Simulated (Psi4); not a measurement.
Single-point calculation, with input and output: BSiH₄F

System: BSiH₄F, SMILES FB[SiH3].
Method: r2SCAN50/6-311+G*, RKS, IEF-PCM solvent acetonitrile (Psi4 1.11).

The run did not end well. The geometry comes from this level: PBE0-D4/def2-TZVP.

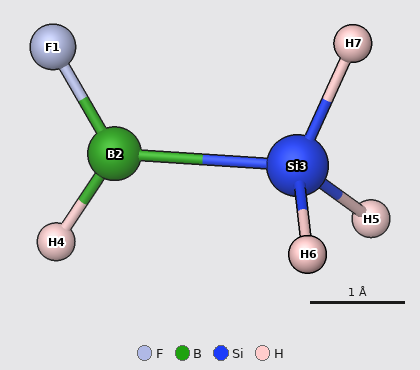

Figure 1. The structure as given in the input (ball-and-stick view, seen at a tilt; atoms are numbered from 1 in the order of the input). Bond lengths as drawn: B–F 1.32 Å, B–H 1.20 Å, B–Si 2.04 Å and H–Si 1.49 Å.

### Input (bfh4si.dat)
```
memory 1600 MB

molecule {
  0 1
  F
  B 1 1.321032
  Si 2 2.035202 1 121.03022
  H 2 1.203476 1 116.10288 3 179.6969
  H 3 1.489755 2 108.9849 4 54.42952
  H 3 1.49052 5 107.53422 2 117.39057
  H 3 1.486725 5 109.1312 6 118.07379
  symmetry c1
  no_reorient
  no_com
}

set basis 6-311+G*
set reference rks
set scf_type pk
set basis_guess true
set guess sad
set damping_percentage 60
set maxiter 50
set pcm true

pcm = {
  Units = Angstrom
  Medium {
    SolverType = IEFPCM
    Solvent = Acetonitrile
  }
  Cavity {
    Type = GePol
    RadiiSet = UFF
    Scaling = False
    Area = 0.5
    Mode = Implicit
  }
}

energy("r2scan50")
```

Launched with:
```bash
psi4 bfh4si.dat bfh4si.out -n 1
```

### Output
```
Psi4 1.11 release

  PCM or DDX continuum solvation does not make use of molecular symmetry: further calculations in C1 point group.

  //>>>>>>>>>>>>>>>>>>>>>>>>>>>>>>>>>>>//
  //       Guess SCF, 3-21g Basis      //
  //<<<<<<<<<<<<<<<<<<<<<<<<<<<<<<<<<<<//

   => Loading Basis Set <=

    Name: 3-21G
    Role: ORBITAL
    Keyword: BASIS

         ---------------------------------------------------------
                           SCF Castup computation
         ---------------------------------------------------------
                                   SCF
                              RKS Reference
                        1 Threads,   1525 MiB Core
         ---------------------------------------------------------

  ==> Geometry <==

    Molecular point group: c1
    Full point group: C1

    Geometry (in Angstrom), charge = 0, multiplicity = 1:

       Center              X                  Y                   Z               Mass
    ------------   -----------------  -----------------  -----------------  -----------------
         F           -0.000412821184     0.874840326702    -1.463977766163    18.998403162730
         B           -0.000412821184     0.874840326702    -0.142945766163    11.009305360000
         SI          -0.000412821184    -0.869115170919     0.906180729128    27.976926534650
         H            0.005304303844     1.955553224633     0.386564790203     1.007825032230
         H           -1.141612514718    -0.858649662695     1.863742054913     1.007825032230
         H            1.255760211747    -0.939390735399     1.705393170707     1.007825032230
         H           -0.095700570895    -2.079257354347     0.047794239097     1.007825032230

  Running in c1 symmetry.

  Rotational constants: A =      1.19146  B =      0.14518  C =      0.13546 [cm^-1]
  Rotational constants: A =  35719.04971  B =   4352.24344  C =   4061.09775 [MHz]
  Nuclear repulsion =   88.522546188121481

  Charge       = 0
  Multiplicity = 1
  Electrons    = 32
  Nalpha       = 16
  Nbeta        = 16

  ==> Algorithm <==

  SCF Algorithm Type is PK.
  DIIS enabled.
  MOM disabled.
  Fractional occupation disabled.
  Guess Type is SAD.
  Energy threshold   = 1.00e-06
  Density threshold  = 1.00e-06
  Integral threshold = 1.00e-12

  ==> Primary Basis <==

  Basis Set: 3-21G
    Blend: 3-21G
    Number of shells: 25
    Number of basis functions: 39
    Number of Cartesian functions: 39
    Spherical Harmonics?: false
    Max angular momentum: 1

  ==> DFT Potential <==

   => LibXC <=

    Version 7.1.2

   => Composite Functional: R2SCAN50 <=

    R2SCAN50 Hyb-GGA Exchange-Correlation Functional

    Deriv               =              1
    GGA                 =           TRUE
    Meta                =           TRUE

    Exchange Hybrid     =           TRUE
    MP2 Hybrid          =          FALSE

   => Exchange Functionals <=

    0.5000   Re-regularized SCAN exchange by Furness et al

   => Exact (HF) Exchange <=

    0.5000               HF

   => Correlation Functionals <=

    1.0000   Re-regularized SCAN correlation by Furness et al

   => LibXC Density Thresholds  <==

    XC_HYB_MGGA_XC_R2SCAN50:  1.00E-15

   => Molecular Quadrature <=

    Radial Scheme          =       TREUTLER
    Pruning Scheme         =           NONE
    Nuclear Scheme         =       TREUTLER

    Blocking Scheme        =         OCTREE
    BS radius alpha        =              1
    Pruning alpha          =              1
    Radial Points          =             75
    Spherical Points       =            302
    Total Points           =         151711
    Total Blocks           =           1183
    Max Points             =            256
    Max Functions          =             38
    Weights Tolerance      =       1.00E-15

  ==> Integral Setup <==

  Using in-core PK algorithm.
   Calculation information:
      Number of atoms:                   7
      Number of AO shells:              25
      Number of primitives:             45
      Number of atomic orbitals:        39
      Number of basis functions:        39

      Integral cutoff                 1.00e-12
      Number of threads:                 1

  Performing in-core PK
  Using 609180 doubles for integral storage.
  We computed 46385 shell quartets total.
  Whereas there are 52975 unique shell quartets.

  ==> DiskJK: Disk-Based J/K Matrices <==

    J tasked:                  Yes
    K tasked:                  Yes
    wK tasked:                  No
    Memory [MiB]:              801
    Schwarz Cutoff:          1E-12

  Cached 100.0% of DFT collocation blocks in 0.335 [GiB].

  Minimum eigenvalue in the overlap matrix is 1.4987789807E-02.
  Reciprocal condition number of the overlap matrix is 4.0729005008E-03.
    Using symmetric orthogonalization.

  ==> Pre-Iterations <==

  SCF Guess: Superposition of Atomic Densities via on-the-fly atomic UHF (no occupation information).

   -------------------------
    Irrep   Nso     Nmo
   -------------------------
     A         39      39
   -------------------------
    Total      39      39
   -------------------------

  ==> Iterations <==

                        Total Energy        Delta E     RMS |[F,P]|

AttributeError: 'NoneType' object has no attribute 'compute_PCM_terms'

Printing out the relevant lines from the Psithon --> Python processed input file:
    core.set_global_option("PCM", "true")
    parsedFile = os.path.join(os.getcwd(), '@pcmsolver.10353.415f6883')
    with open(parsedFile, 'w') as tmp:
        tmp.write('\n'.join(['SECT toplevel 4 False', 'TAG F KW 2', 'STR UNITS 1 True', 'ANGSTROM', 'INT CODATA 1 False', '2010', 'SECT MEDIUM 1 True', 'TAG F KW 8', 'STR SOLVERTYPE 1 True', 'IEFPCM', 'STR SOLVENT 1 True', 'ACETONITRILE', 'BOOL NONEQUILIBRIUM 1 False', 'False', 'BOOL MATRIXSYMM 1 False', 'True', 'DBL CORRECTION 1 False', '0.0', 'STR DIAGONALINTEGRATOR 1 False', 'COLLOCATION', 'DBL DIAGONALSCALING 1 False', '1.07', 'DBL PROBERADIUS 1 False', '1.8897261245650618', 'SECT GREEN 1 False', 'TAG F KW 13', 'STR TYPE 1 False', 'VACUUM', 'STR DER 1 False', 'DERIVATIVE', 'DBL EPS 1 False', '1.0', 'DBL EPSDYN 1 False', '1.0', 'STR PROFILE 1 False', 'LOG', 'DBL EPS1 1 False', '1.0', 'DBL EPSDYN1 1 False', '1.0', 'DBL EPS2 1 False', '1.0', 'DBL EPSDYN2 1 False', '1.0', 'DBL CENTER 1 False', '188.9726124565062', 'DBL WIDTH 1 False', '9.44863062282531', 'DBL_ARRAY INTERFACEORIGIN 3 False', '0.0', '0.0', '0.0', 'INT MAXL 1 False', '50', 'SECT GREEN 0 False', 'TAG F KW 13', 'STR TYPE 1 False', 'VACUUM', 'STR DER 1 False', 'DERIVATIVE', 'DBL EPS 1 False', '1.0', 'DBL EPSDYN 1 False', '1.0', 'STR PROFILE 1 False', 'LOG', 'DBL EPS1 1 False', '1.0', 'DBL EPSDYN1 1 False', '1.0', 'DBL EPS2 1 False', '1.0', 'DBL EPSDYN2 1 False', '1.0', 'DBL CENTER 1 False', '188.9726124565062', 'DBL WIDTH 1 False', '9.44863062282531', 'DBL_ARRAY INTERFACEORIGIN 3 False', '0.0', '0.0', '0.0', 'INT MAXL 1 False', '50', 'SECT CAVITY 0 True', 'TAG F KW 10', 'STR TYPE 1 True', 'GEPOL', 'STR RADIISET 1 True', 'UFF', 'BOOL SCALING 1 True', 'False', 'DBL AREA 1 True', '1.7855324129318437', 'STR MODE 1 True', 'IMPLICIT', 'STR NPZFILE 1 False', '', 'DBL MINRADIUS 1 False', '100.0', 'INT_ARRAY ATOMS 0 False', 'DBL_ARRAY RADII 0 False', 'DBL_ARRAY SPHERES 0 False', 'SECT MOLECULE 0 False', 'TAG F KW 2', 'DBL_ARRAY GEOMETRY 0 False', 'BOOL MEP 1 False', 'True', 'SECT CHARGEDISTRIBUTION 0 False', 'TAG F KW 2', 'DBL_ARRAY MONOPOLES 0 False', 'DBL_ARRAY DIPOLES 0 False']))
    core.set_local_option('PCM', 'PCMSOLVER_PARSED_FNAME', '@pcmsolver.10353.415f6883')
--> energy("r2scan50")

!---------------------------------------------------------!
!                                                         !
!  'NoneType' object has no attribute 'compute_PCM_terms' !
!                                                         !
!---------------------------------------------------------!

    Psi4 run time: 0:00:01.84
```

### What the run reported

| quantity | value |
| --- | --- |
| outcome | ended with an error |
| hardware | 1 thread of AMD EPYC (Zen 3), 64 GiB of memory available, shared host |
| wall time | 3.9 s |
| peak memory | 0.51 GiB |

### Diagnosis

Settings chosen away from the usual ones: basis_guess set to true; guess set to sad; damping_percentage set to 60. The run ended with an error: “'NoneType' object has no attribute 'compute_PCM_terms'”
